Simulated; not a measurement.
# Layer-resolved density of states of Na/Cu(110)

The density of states of Na/Cu(110), projected onto the atoms of each layer (PBE, 6 × 6 k-points in the plane). Symbols along the top name the layers, the dashed line is the Fermi level. The brightest or darkest 1 % of values share one colour.

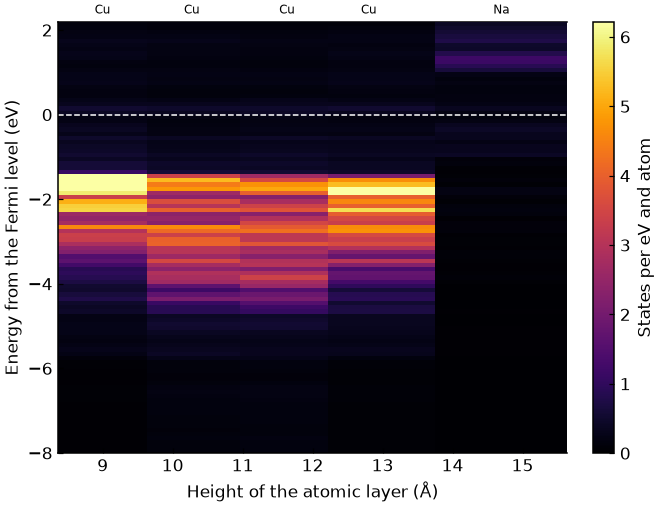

Within 1 eV of the Fermi level the Cu layer at 9.0 Å has the most states, 0.32 per eV and atom, and several layers, among them the Cu one at 10.3 Å, the fewest, 0.25. There is one Na atom to 36.9 Å² of surface. Na sits on the upper face alone, in hollows; whether it would rather sit elsewhere isn't told here. The lower face is bare. Only some of the empty bands were computed, so the map stops below the last of them and may lack states near its top.

Measured cost: 14 min on 4 threads of Arm Neoverse N1, shared host (relaxation of atoms and DOS, PBE, NaCu16, 17 atoms, k-mesh 6×6×1, cutoff 420 eV).
